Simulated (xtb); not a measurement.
Frequency calculation, with input and output: SnHSCl2

System: SnHSCl2, multiplicity 2, SMILES [SH][Sn]([Cl])[Cl].
Method: GFN1-xTB (xtb 6.7.1).

The geometry was optimised with GFN1-xTB.

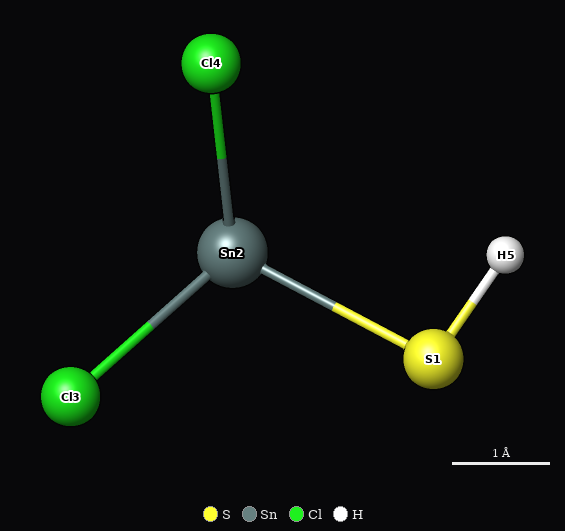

*The structure as given in the input (ball-and-stick view, seen at an oblique angle; atoms are numbered from 1 in the order of the input). Sticks mark near contacts.*

Bond lengths as drawn: Cl–Sn 2.39 to 2.40 Å, H–S 1.32 Å and S–Sn 2.45 Å.

## Input (coord)
```
$coord
     -0.066178208884      3.219280734129      0.846011488734  s
      1.270273900973     -0.866760681582     -0.889342908771  sn
      3.170204546672     -2.932647075545      2.640608800246  cl
     -2.481304887940     -3.252369838571     -1.801343633777  cl
     -1.798698017203      3.693224046185     -0.874168407991  h
$end
```

## File .CHRG
```
0
```

## File .UHF
```
1
```

## File xtb.inp
```
$hess
   sccacc=0.3
$end
```

Run on 1 thread of Intel Xeon @ 2.70GHz, 189 GiB of memory available, shared host.

Command:
```bash
xtb coord -I xtb.inp --hess --gfn 1 > run.log 2> xtb.err
```

## Output
```
* xtb version 6.7.1
   ID    Z sym.   atoms
    1   16 s      1
    2   50 sn     2
    3   17 cl     3, 4
    4    1 h      5

           -------------------------------------------------
          |                Calculation Setup                |
           -------------------------------------------------

          program call               : xtb coord -I xtb.inp --hess --gfn 1
          coordinate file            : coord
          omp threads                :                     1

           -------------------------------------------------
          |                 G F N 1 - x T B                 |
           -------------------------------------------------

      * Hamiltonian:
        H0-scaling (s, p, d)           1.850000    2.250000    2.000000
        zeta-weighting                 0.000000
      * Dispersion:
        s8                             2.400000
        a1                             0.630000
        a2                             5.000000
        s9                             0.000000
      * Repulsion:
        kExp                           1.500000
        rExp                           1.000000
      * Coulomb:
        alpha                          2.000000
        third order                    atomic
        anisotropic                    false
      * Halogen bond correction:
        rad-scale                      1.300000
        damping                        0.440000

          ...................................................
          :                      SETUP                      :
          :.................................................:
          :  # basis functions                  42          :
          :  # atomic orbitals                  38          :
          :  # shells                           14          :
          :  # electrons                        25          :
          :  # halogen bonds                     2          :
          :  max. iterations                   250          :
          :  Hamiltonian                  GFN1-xTB          :
          :  restarted?                      false          :
          :  GBSA solvation                  false          :
          :  PC potential                    false          :
          :  electronic temp.          300.0000000     K    :
          :  accuracy                    1.0000000          :
          :  -> integral cutoff          0.2500000E+02      :
          :  -> integral neglect         0.1000000E-07      :
          :  -> SCF convergence          0.1000000E-05 Eh   :
          :  -> wf. convergence          0.2000000E-04 e    :
          :  Broyden damping             0.4000000          :
          :  net charge                          0          :
          :  unpaired electrons                  1          :
          ...................................................

 iter      E             dE          RMSdq      gap      omega  full diag
   1    -15.2379116 -0.152379E+02  0.355E+00    4.80       0.0  T
   2    -15.2821153 -0.442037E-01  0.412E+00    5.79       1.0  T
   3    -15.3249632 -0.428478E-01  0.222E+00    5.80       1.0  T
   4    -15.3280807 -0.311754E-02  0.595E-01    5.71       1.0  T
   5    -15.3281123 -0.316342E-04  0.980E-03    5.71       4.6  T
   6    -15.3281125 -0.158393E-06  0.230E-03    5.71      19.5  T
   7    -15.3281125 -0.661427E-08  0.556E-04    5.71      80.4  T
   8    -15.3281125  0.331207E-09  0.525E-04    5.71      85.2  T
   9    -15.3281125 -0.785615E-09  0.137E-04    5.71     325.6  T
  10    -15.3281125 -0.113655E-09  0.635E-06    5.71    7046.0  T

   *** convergence criteria satisfied after 10 iterations ***

         #    Occupation            Energy/Eh            Energy/eV
      -------------------------------------------------------------
         1        2.0000           -0.9663490             -26.2957
       ...           ...                  ...                  ...
         7        2.0000           -0.4906644             -13.3517
         8        2.0000           -0.4805221             -13.0757
         9        2.0000           -0.4695541             -12.7772
        10        2.0000           -0.4674180             -12.7191
        11        2.0000           -0.4651627             -12.6577
        12        2.0000           -0.4446930             -12.1007
        13        1.0000           -0.4171094             -11.3501 (HOMO)
        14                         -0.2074295              -5.6444 (LUMO)
        15                         -0.1998440              -5.4380
        16                         -0.1952279              -5.3124
        17                         -0.1639402              -4.4610
        18                         -0.0985837              -2.6826
       ...                                ...                  ...
        38                          0.6387532              17.3814
      -------------------------------------------------------------
                  HL-Gap            0.2096799 Eh            5.7057 eV
             Fermi-level           -0.3715853 Eh          -10.1114 eV

 SCC (total)                   0 d,  0 h,  0 min,  0.010 sec
 SCC setup                      ...        0 min,  0.000 sec (  0.766%)
 Dispersion                     ...        0 min,  0.000 sec (  0.231%)
 classical contributions        ...        0 min,  0.000 sec (  0.130%)
 integral evaluation            ...        0 min,  0.002 sec ( 24.919%)
 iterations                     ...        0 min,  0.003 sec ( 28.957%)
 molecular gradient             ...        0 min,  0.004 sec ( 42.426%)
 printout                       ...        0 min,  0.000 sec (  2.487%)

         :::::::::::::::::::::::::::::::::::::::::::::::::::::
         ::                     SUMMARY                     ::
         :::::::::::::::::::::::::::::::::::::::::::::::::::::
         :: total energy             -15.311909555864 Eh    ::
         :: gradient norm              0.000064846954 Eh/a0 ::
         :: HOMO-LUMO gap              5.705679995854 eV    ::
         ::.................................................::
         :: SCC energy               -15.328112508706 Eh    ::
         :: -> electrostatic           0.009365604420 Eh    ::
         :: repulsion energy           0.018774794395 Eh    ::
         :: dispersion energy         -0.002571841553 Eh    ::
         :: halogen bond corr.         0.000000000000 Eh    ::
         :: add. restraining           0.000000000000 Eh    ::
         :: total charge              -0.000000000000 e     ::
         :::::::::::::::::::::::::::::::::::::::::::::::::::::

           -------------------------------------------------
          |                Numerical Hessian                |
           -------------------------------------------------
step length          :   0.00500
SCC accuracy         :   0.30000
Hessian scale factor :   1.00000
frozen atoms in %    :   0.00000    0
RMS gradient         :   0.00006
estimated CPU  time      0.00 min

writing file <hessian>.

 projected vibrational frequencies (cm⁻¹)
eigval :       -0.00    -0.00    -0.00    -0.00    -0.00     0.00
eigval :       65.67    78.36    84.19   158.68   302.42   318.16
eigval :      333.00   533.38  2690.36
           -------------------------------------------------
          |                Property Printout                |
           -------------------------------------------------

    * Orbital Energies and Occupations

         #    Occupation            Energy/Eh            Energy/eV
      -------------------------------------------------------------
         1        2.0000           -0.9663490             -26.2957
         2        2.0000           -0.8944771             -24.3400
         3        2.0000           -0.8856551             -24.0999
         4        2.0000           -0.8676257             -23.6093
         5        2.0000           -0.5496665             -14.9572
         6        2.0000           -0.4943361             -13.4516
         7        2.0000           -0.4906644             -13.3517
         8        2.0000           -0.4805221             -13.0757
         9        2.0000           -0.4695540             -12.7772
        10        2.0000           -0.4674180             -12.7191
        11        2.0000           -0.4651626             -12.6577
        12        2.0000           -0.4446931             -12.1007
        13        1.0000           -0.4171094             -11.3501 (HOMO)
        14                         -0.2074295              -5.6444 (LUMO)
        15                         -0.1998440              -5.4380
        16                         -0.1952279              -5.3124
        17                         -0.1639403              -4.4610
        18                         -0.0985838              -2.6826
        19                         -0.0639812              -1.7410
        20                         -0.0615798              -1.6757
        21                         -0.0537393              -1.4623
        22                         -0.0509386              -1.3861
        23                         -0.0417540              -1.1362
        24                         -0.0365541              -0.9947
       ...                                ...                  ...
        38                          0.6387531              17.3814
      -------------------------------------------------------------
                  HL-Gap            0.2096799 Eh            5.7057 eV
             Fermi-level           -0.3715853 Eh          -10.1114 eV

  Mulliken/CM5 charges         n(s)   n(p)   n(d)
     1s    -0.14986 -0.23601   1.942  4.214 -0.007
     2sn    0.38609  0.41072   1.973  1.266  0.375
     3cl   -0.18132 -0.18645   1.946  5.239 -0.004
     4cl   -0.20434 -0.20944   1.948  5.260 -0.004
     5h     0.14943  0.22118   0.851  0.000  0.000

Wiberg/Mayer (AO) data.
largest (>0.10) Wiberg bond orders for each atom

 ---------------------------------------------------------------------------
     #   Z sym  total        # sym  WBO       # sym  WBO       # sym  WBO
 ---------------------------------------------------------------------------
     1  16 s    2.113 --     5 h    0.966     2 sn   0.803     4 cl   0.174
                             3 cl   0.170
     2  50 sn   2.698 --     3 cl   0.959     4 cl   0.923     1 s    0.803
     3  17 cl   1.234 --     2 sn   0.959     1 s    0.170     4 cl   0.102
     4  17 cl   1.202 --     2 sn   0.923     1 s    0.174     3 cl   0.102
     5   1 h    0.984 --     1 s    0.966
 ---------------------------------------------------------------------------

Topologies differ in total number of bonds
Writing topology from bond orders to xtbtopo.mol

 dipole moment from electron density (au)
     X       Y       Z
   0.4284   1.2700  -1.3386  total (Debye):    4.815

           -------------------------------------------------
          |               Frequency Printout                |
           -------------------------------------------------
 projected vibrational frequencies (cm⁻¹)
eigval :       -0.00    -0.00    -0.00    -0.00    -0.00     0.00
eigval :       65.67    78.36    84.19   158.68   302.42   318.16
eigval :      333.00   533.38  2690.36
 reduced masses (amu)
   1: 54.49   2: 39.52   3: 64.84   4: 55.11   5: 70.97   6: 67.13   7: 39.98   8: 45.36
   9: 62.01  10:  4.65  11: 43.93  12: 58.14  13: 56.69  14:  3.27  15:  1.96
 IR intensities (km·mol⁻¹)
   1:  2.26   2:  0.54   3:  0.36   4:  1.19   5:  0.16   6:  1.33   7:  5.14   8:  5.38
   9: 10.58  10: 32.38  11: 20.64  12: 82.22  13: 37.09  14: 42.13  15:135.15
 Raman intensities (Ä⁴*amu⁻¹)
   1:  0.00   2:  0.00   3:  0.00   4:  0.00   5:  0.00   6:  0.00   7:  0.00   8:  0.00
   9:  0.00  10:  0.00  11:  0.00  12:  0.00  13:  0.00  14:  0.00  15:  0.00
 output can be read by thermo (or use thermo option).
 writing <g98.out> molden fake output.
 recommended (thermochemical) frequency scaling factor: 1.0
           -------------------------------------------------
          |             Thermodynamic Functions             |
Molecule has no symmetry elements
It seems to be the C1 point group
           -------------------------------------------------

c1  symmetry found (for desy threshold:  0.10E+00) used in thermo

          ...................................................
          :                      SETUP                      :
          :.................................................:
          :  # frequencies                           9      :
          :  # imaginary freq.                       0      :
          :  linear?                             false      :
          :  only rotor calc.                    false      :
          :  symmetry                               c1      :
          :  rotational number                       1      :
          :  scaling factor                  1.0000000      :
          :  rotor cutoff                   50.0000000 cm⁻¹ :
          :  imag. cutoff                  -20.0000000 cm⁻¹ :
          :.................................................:

    mode    ω/cm⁻¹     T·S(HO)/kcal·mol⁻¹    T·S(FR)/kcal·mol⁻¹   T·S(vib)
   ------------------------------------------------------------------------
       1     65.67    -1.27582 ( 74.85%)    -0.97559 ( 25.15%)    -1.20030
       2     78.36    -1.17222 ( 85.78%)    -0.92330 ( 14.22%)    -1.13681
       3     84.19    -1.13021 ( 88.94%)    -0.90204 ( 11.06%)    -1.10496
       4    158.68    -0.76488 ( 99.02%)    -0.71434 (  0.98%)    -0.76439
   ------------------------------------------------------------------------

   temp. (K)  partition function   enthalpy   heat capacity  entropy
                                   cal/mol     cal/K/mol   cal/K/mol   J/K/mol
 298.15  VIB   147.                 2741.811     13.382     18.658
         ROT  0.532E+06              888.752      2.981     29.180
         INT  0.782E+08             3630.563     16.362     47.838
         TR   0.322E+28             1481.254      4.968     42.085
         TOT                        5111.8169    21.3306    89.9235   376.2399

       T/K    H(0)-H(T)+PV         H(T)/Eh          T*S/Eh         G(T)/Eh
   ------------------------------------------------------------------------
    298.15    0.814620E-02    0.185443E-01    0.427255E-01   -0.241813E-01
   ------------------------------------------------------------------------

         :::::::::::::::::::::::::::::::::::::::::::::::::::::
         ::                  THERMODYNAMIC                  ::
         :::::::::::::::::::::::::::::::::::::::::::::::::::::
         :: total free energy         -15.336090849471 Eh   ::
         ::.................................................::
         :: total energy              -15.311909555865 Eh   ::
         :: zero point energy           0.010398055969 Eh   ::
         :: G(RRHO) w/o ZPVE           -0.034579349576 Eh   ::
         :: G(RRHO) contrib.           -0.024181293606 Eh   ::
         :::::::::::::::::::::::::::::::::::::::::::::::::::::

           -------------------------------------------------
          | TOTAL ENERGY              -15.311909555865 Eh   |
          | TOTAL ENTHALPY            -15.293365301061 Eh   |
          | TOTAL FREE ENERGY         -15.336090849471 Eh   |
          | GRADIENT NORM               0.000064818303 Eh/α |
          | HOMO-LUMO GAP               5.705680345084 eV   |
           -------------------------------------------------

------------------------------------------------------------------------
------------------------------------------------------------------------
 total:
 *  cpu-time:     0 d,  0 h,  0 min,  0.253 sec
 * ratio c/w:     0.998 speedup
 SCF:
 *  cpu-time:     0 d,  0 h,  0 min,  0.010 sec
 * ratio c/w:     0.991 speedup
 analytical hessian:
 *  cpu-time:     0 d,  0 h,  0 min,  0.234 sec
 * ratio c/w:     0.999 speedup
```

## Standard error
```
normal termination of xtb
```

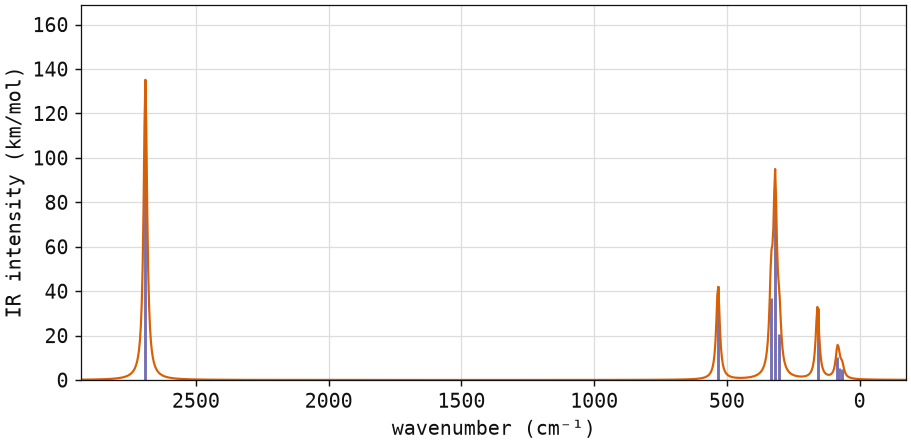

*Harmonic infrared spectrum, unscaled: sticks (degenerate modes added up, dark ones marked on the axis) with a Lorentzian envelope of 16 cm⁻¹ full width, scaled to the tallest stick.*

9 modes from 66 to 2690 cm⁻¹, none imaginary. The strongest line is at 2690 cm⁻¹ (135 km/mol). All modes, in cm⁻¹ (km/mol): 66 (5.1), 78 (5.4), 84 (10.6), 159 (32), 302 (21), 318 (82), 333 (37), 533 (42), 2690 (135).

## Summary

- outcome: converged
- electrons treated: 25
- total energy: −15.311910 hartree
- dispersion energy: −0.002572 hartree
- basis functions: 42
- zero-point energy: 0.010398 hartree
- dipole moment: 4.81 D
- wavenumbers, lowest and highest: 66 and 2690 cm⁻¹
- peak memory: 0.07 GiB

## Remarks

Settings chosen away from the usual ones: method = gfn1-xtb; task = frequencies; x = {"hess_scc_accuracy": 0.3}; geo = {"prev": "A"}. The record of the run, not the program, notes: no spin polarisation: high-spin states lie too high.
